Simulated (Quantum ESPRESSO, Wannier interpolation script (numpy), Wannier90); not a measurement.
# 1T VSSe monolayer: intrinsic Hall effects, part 3 of 3

Wanted: a Wannier model of 1T VSSe monolayer with spin–orbit coupling, checked against the run, and its Hall response.

Quantum ESPRESSO and Wannier90; PBE, plane waves, spinors with spin–orbit coupling; Wannier interpolation.

So far. Step 3 (Relaxation): Over 3 geometries the lattice constant goes from 3.269 to 3.268 Å and the thickness between the outer atoms from 3.04 to 3.04 Å; the total force ends at 0.01 eV/Å. Step 4 (The state with spin–orbit coupling): The largest moment ends at 0.68 μB, far under the largest typed one.

## 10. Berry-phase sums

Level of this step: Wannier interpolation of PBE plane-wave DFT on spinors with spin-orbit coupling, PseudoDojo norm-conserving fully relativistic potentials; rigid bands, intrinsic parts; majority spin along the axis (Wannier interpolation script (numpy)).

Now the model is summed over the zone. Several meshes show the convergence; the finer ones use the symmetry of the state to skip equivalent points.

A script takes Wannier90's subspace and gauge as they are, with no iterations of its own, and reads the exact spin matrices. Pairs of states closer than 0.02 eV are damped in the spin and orbital sums (the key broadening serves the optics alone). Meshes are rounded to multiples of the Wannier mesh, and the results are averaged over the point group, which imposes its zeros and equalities. The cell holds 16.1 Å along the normal, vacuum included. Logs give S/cm of that cell; tables and results give the sheet's conductance, and components with a current or field along the normal have no meaning. The axis is that of the majority spin, which the programs print as a positive magnetization.

berry.in

```
seed = w
model = wannier90
reduce_mesh = true
fermi_energy = 0.58897
temperature = 100
threads = 4
electrons = 17
moments = -0.000 -0.000 0.684  -0.000 0.000 -0.021  -0.000 0.000 -0.060
meshes = 60 60 1  125 125 1  185 185 1
outer_window = -14.07 22.7
frozen_window = -14.07 3.59
broadening = 0.1
plane = -0.5 -0.5 -0.0  1 0 0  0 1 0
plane_points = 61
node_window = 0.2
node_mesh = 14
filled_bands = 17
```

Started as:

```bash
python berry.py berry.in
```

What it wrote:

```text
Wannier interpolation of Berry-phase quantities

 bands 94, functions 28, k-points 25 (5 5 1), neighbours 8
 states in the outer window: 80 to 92; frozen: 22 to 25
 subspace: Omega_I = 26.7628 A^2 [...]; least singular value of the projections 1.84e-01; [...]; share on the trial orbitals 0.9284
 total spread 38.3934 A^2
   n      centre (A)                     spread (A^2)
   1    0.0000    0.0000    7.0632     2.1672
   2    0.0000    0.0000    7.0122     2.2282
   3    0.0000    0.0000    8.1069     0.9292
   4    0.0000    0.0000    8.1046     1.0444
   5    0.0000   -0.0074    8.0957     0.9265
   6    0.0000   -0.0082    8.0920     0.9273
[...]
sums are averaged over 6 operations of the point group (3 with time reversal)
 Fermi level of the model for 17 electrons at 100 K: 0.6436 eV (+55 meV from the typed one)
 model ready after 2 s

 anomalous Hall conductivity at the Fermi level (S/cm)
   mesh            T = 0: yz          zx          xy    |  T: yz          zx          xy       seconds   points summed
   60   60    1          0.0         0.0        54.4  |         0.0         0.0        55.1       1.5      3600
  125  125    1          0.0         0.0        57.9  |         0.0         0.0        55.0       1.3      2925
  185  185    1          0.0         0.0        52.4  |         0.0         0.0        54.4       2.5      6175
 mesh 60 60 1: spin Hall z:xy x:yz y:zx      17.4       0.1      -1.3; orbital    -318.4       1.7     588.8; Nernst   0.000   0.000   0.049
 mesh 125 125 1: spin Hall z:xy x:yz y:zx      17.4       0.1      -1.3; orbital    -317.4       1.7     588.4; Nernst   0.000   0.000  -0.014
 mesh 185 185 1: spin Hall z:xy x:yz y:zx      17.1       0.1      -1.3; orbital    -318.0       1.7     589.6; Nernst   0.000   0.000   0.021
 largest part removed by the averaging on the shifted mesh 60 60 1 (noise of model and mesh): ahc 0, shc 0, ohc 5

 at the Fermi level, T = 100 K: states below 17.000, density of states 1.238 /eV a cell
 anomalous Nernst conductivity yz zx xy (A/(m K)):     0.000     0.000     0.021
 plasma energies xx yy zz (eV):    2.111    2.111    0.000
 spin moment of the model (muB):    0.000    0.000    0.729
 orbital moment about the atoms (muB):   0.0000   0.0000  -0.0060
 spin Hall conductivity ((hbar/e) S/cm); rows current, columns field
   x         3.6        0.0        0.0
             0.0       -3.6        0.1
             0.0        1.3        0.0
   y         0.0       -3.6       -0.1
            -3.6        0.0        0.0
            -1.3        0.0        0.0
   z         0.0       17.1        0.0
           -17.1        0.0        0.0
             0.0        0.0        0.0
 orbital (atom-centred) Hall conductivity ((hbar/e) S/cm); rows current, columns field
   x       -49.0        0.0        0.0
             0.0       49.0        1.7
             0.0     -589.6        0.0
   y         0.0       49.0       -1.7
            49.0        0.0        0.0
           589.6        0.0        0.0
   z         0.0     -318.0        0.0
           318.0        0.0        0.0
             0.0        0.0        0.0
 Berry curvature dipole D_ab:   0.0000   0.0025   0.0000  -0.0025   0.0000   0.0000   0.0000   0.0000   0.0000

[...]
curvature map on 61 x 61 points: largest |Omega| x y z (A^2)        3.7        3.7      141.9

 touching points of neighbouring bands within 0.2 eV: 0 found (0 s; the search isn't exhaustive)
    k (fractional)              lower band  E-EF (eV)  Chern number

 hybrid Wannier centres of the lowest 17 bands of the model
   normal  place   least direct gap (eV)   Chern number
   b3      0.0          0.137                  0

 done after 10 s
```

Elapsed: 10 s, on 4 threads of Arm Neoverse V1, shared host; peak memory 0.19 GiB; 27 s of CPU time.

Counting electrons on the dense mesh moves the Fermi energy by +55 meV from the typed one; the mesh and smearing of the self-consistent run and the miss of the model all enter. All sums of the script use the moved value.

The model follows the run's bands within 1.5 eV of the Fermi energy to 8.8 meV r.m.s. and 36 meV at worst, inside the 50 and 400 meV that were set as limits.

On the meshes from coarse to fine the Hall conductance at 100 K reads 0.228, 0.228 and 0.226 e²/h. The last step changes it by about 1 %, so at the Fermi energy the sum has settled for this model.

On the meshes from coarse to fine the spin Hall component z:xy at 100 K reads 0.072, 0.072 and 0.071 (hbar/e) e²/h. The value is small, and the last step changes it by about 0.001.

Table of hybrid Wannier centre by k along the second vector; 7 of 17 lines; values in fraction of the first vector:

```csv
k along the second vector,1,2,3,4,5,6,7
0.0,0.025,0.028,0.039,0.052,0.274,0.295,0.322
0.1,0.013,0.12,0.228,0.298,0.302,0.317,0.336
0.2,0.171,0.243,0.305,0.312,0.332,0.332,0.355
0.3,0.214,0.263,0.304,0.305,0.333,0.334,0.395
0.4,0.091,0.245,0.282,0.297,0.301,0.334,0.34
0.5,0.15,0.261,0.29,0.297,0.301,0.336,0.348
0.6,0.101,0.246,0.282,0.297,0.302,0.335,0.34
0.7,0.215,0.262,0.303,0.305,0.333,0.334,0.388
0.8,0.175,0.241,0.305,0.309,0.331,0.333,0.353
0.9,0.128,0.222,0.299,0.3,0.315,0.335,0.389
1.0,0.025,0.028,0.039,0.052,0.274,0.295,0.322
```

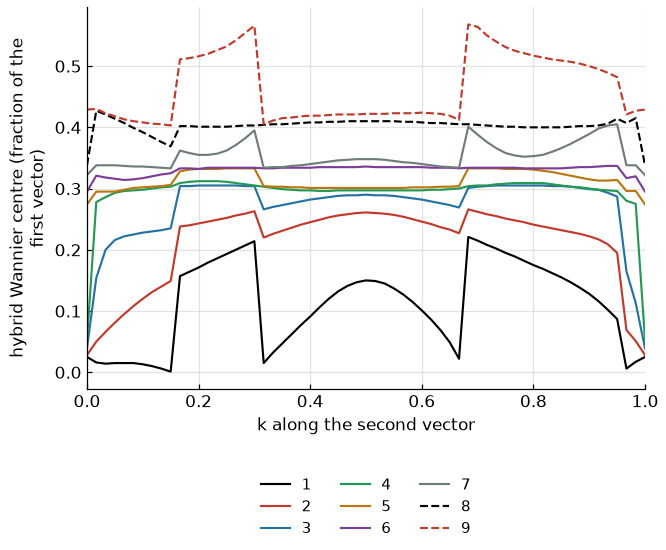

Hybrid Wannier centre against k along the second vector.

The flow of the hybrid Wannier centres of the lowest 17 bands gives Chern number 0; the Fermi energy cuts bands, so no quantised response follows.

T = 100 K, mesh [185, 185, 1]. Anomalous Hall conductivity, xy against shift of the Fermi energy, zero at the neutral filling:

```csv
shift of the Fermi energy (eV),"anomalous Hall conductivity, xy (e²/h)"
-1.4,0.0310
-1.2,0.00100
-1.0,-0.039
-0.8,-0.459
-0.6,0.179
-0.4,0.194
-0.2,0.07
0.0,0.226
0.2,0.074
0.4,0.007
0.6,2.56
0.8,-0.582
1.0,-0.197
1.2,-0.200
1.4,0.276
```

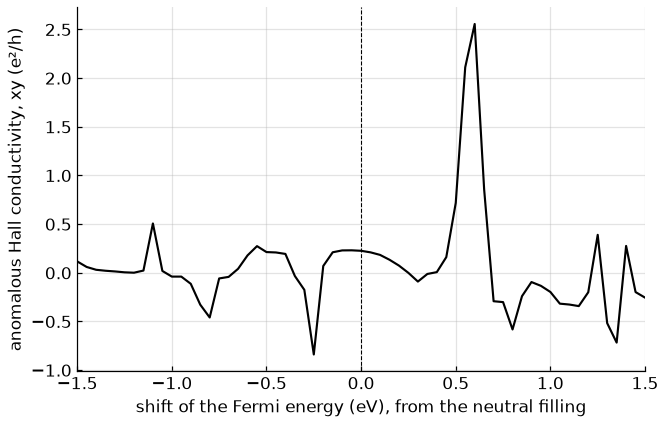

Anomalous Hall conductivity, xy, plotted against shift of the Fermi energy.

T = 100 K, mesh [185, 185, 1]. The spin Hall conductivity, z:xy by shift of the Fermi energy, zero at the neutral filling:

```csv
shift of the Fermi energy (eV),"spin Hall conductivity, z:xy ((hbar/e) e²/h)"
-1.50,0.123
-1.25,0.102
-1.00,0.11
-0.75,0.116
-0.50,0.06
-0.25,-0.181
0.00,0.0710
0.25,-0.063
0.50,0.051
0.75,0.653
1.00,-0.101
1.25,0.09
1.50,-0.128
```

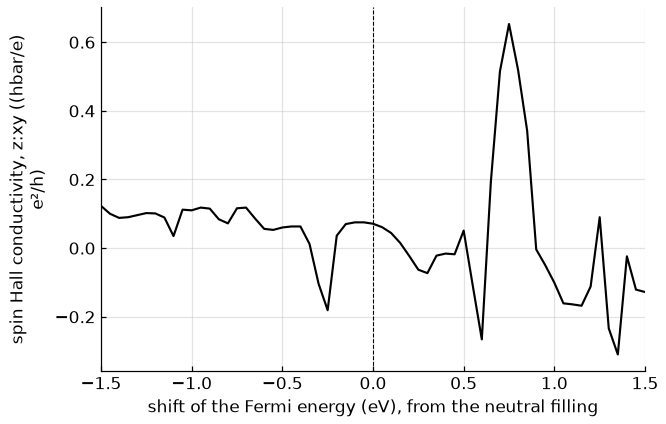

Spin Hall conductivity, z:xy against shift of the Fermi energy.

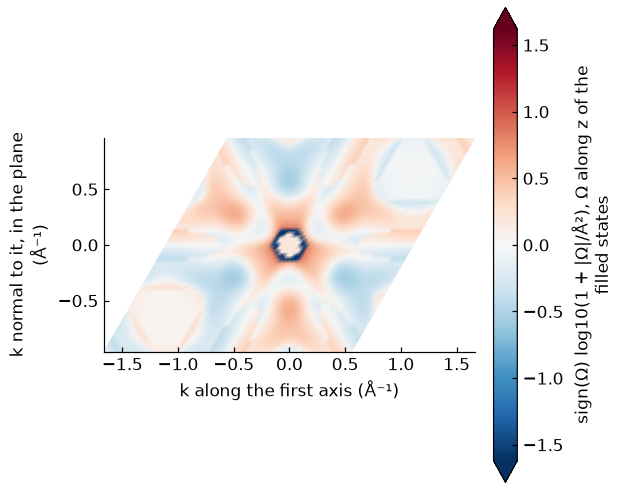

Sign(Ω) log10(1 + |Ω|/Å²), Ω along z of the filled states over k along [1.0, 0.0, 0.0] and k along [0.0, 1.0, 0.0].

## 11. Size in conductance quanta

The log gives 54.4 S/cm for a cell 16.06 Å high. A sheet's conductance is that value times the height: 54.4 S/cm × 16.06×10⁻⁸ cm = 0.874×10⁻⁵ S. One quantum is e²/h = 3.874×10⁻⁵ S, so the sheet carries 0.226 e²/h, whatever the vacuum.

## 12. What came out

- state: ferromagnetic
- anomalous Hall conductivity at 100 K, σ_xy: 0.226 e²/h
- anomalous Nernst conductivity at 100 K: 0.034 nA/K, in doubt
- spin Hall conductivity z:xy (spin:current,field) at 100 K: 0.071 (hbar/e) e²/h
- Wannier functions: 28, miss along the path 8.8 meV r.m.s. near the Fermi energy
- index from the hybrid centres: Chern number 0

At 100 K the intrinsic Hall conductivity of the sheet is 0.226 e²/h. The spin Hall conductivity z:xy is 0.071 (hbar/e) e²/h. Within ±1.0 eV this spin Hall component is largest in size, about 0.65, with the Fermi energy shifted by 0.75 eV, and it changes sign in that range; away from zero shift the mesh wasn't checked. The flow of the hybrid Wannier centres of the lowest 17 bands gives Chern number 0; the Fermi energy cuts bands, so no quantised response follows. In doubt: the Nernst value (not converged in the mesh; not checked against a second model). A shift of the Fermi energy by ±0.1 eV moves the largest component between 0.184 and 0.231 e²/h. The curvature on the map reaches about 142 Å². In the results only the spin Hall component with the spin along the moments is given; where spin–orbit splittings are small, it also hangs on the damping of close pairs (0.02 eV here). Only the intrinsic part is computed; wherever there are carriers, scattering adds side-jump and skew parts of either sign. The moments ended far under the typed ones, so the state and its Hall response may hang strongly on the settings.

[Logs and program files are shortened in this print: banners, set-up blocks, solver, clock and traceback lines can be left out without a mark of their own.]

[Logs are printed without paths, hosts, clocks, repeated set-up lines and the standing remarks that a program may print on its own settings, such as how far it seeks lower states.]

[Hosts, paths, dates, database ids (printed as entryN), source tags and the programs' standing remarks are cut or masked in the printed files.]

[Where a cell is said to come from a database of computed structures, the database is the Materials Project.]

[Lattice constants of own cells that a recipe calls measured were typed without a cited source.]

[This study's Quantum ESPRESSO runs used version 7.5.]
